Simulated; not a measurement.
# Stretching a chain: linear La chain

Runs of a linear La chain, by PBE; each point is a run of its own.

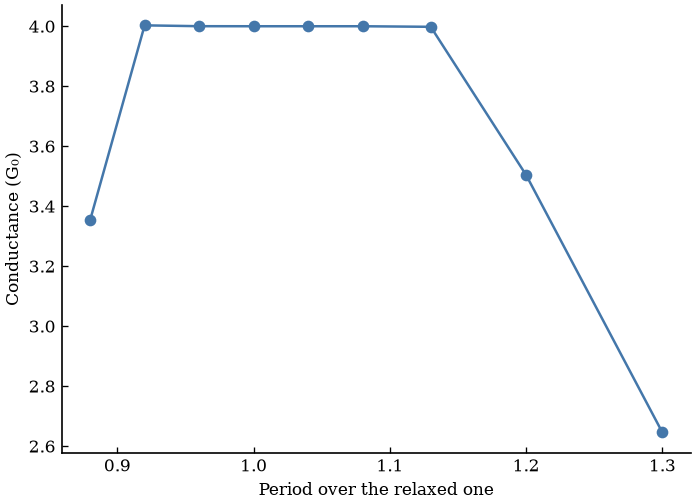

At the relaxed period the conductance is 4.00 G₀; squeezed to 0.88 of it the chain has 3.35 and drawn out to 1.30 it has 2.65. Single conductances are uncertain: the largest of the program's own error estimates, for resonances and band edges, reaches 11 %, and others add to it. The sizes of the chain's magnetic moments add up to 0.0 μB a cell at 0.88 and 2.0 at 1.3. They change most between 1.2 and 1.3, from 0.5 to 2.0 μB, where the conductance goes from 3.50 to 2.65 G₀; runs started from other moments may change elsewhere. The atoms stay evenly spaced along the axis here, where a real chain might bend, pair up or break. The values count the open channels of a perfect chain, without contacts. Thermal smearing or an odd number of channels over both spins keeps some of them from being whole numbers.

```
Period over the relaxed one  Conductance (G₀)
                       0.88               3.4
                       0.92               4.0
                       0.96               4.0
                          1               4.0
                       1.04               4.0
                       1.08               4.0
                       1.13               4.0
                        1.2               3.5
                        1.3               2.6
```

Values given without a source come from calculations.

Measured cost of this study's runs, whether or not they are used above (SCF and transmission, PBE, spin-polarised, La, 1 atom, cutoff 420 eV), all on 8 threads of Arm Neoverse V2, shared host:

| k-mesh | wall time |
| --- | --- |
| 1×1×31 | 73 s |
| 1×1×30 | 69 s |
| 1×1×29 | 57 s |
| 1×1×27 | 55 s |
| 1×1×26 | 65 s |
| 1×1×25 | 66 s |
| 1×1×24 | 79 s |
| 1×1×23 | 72 s |
| 1×1×21 | 73 s |
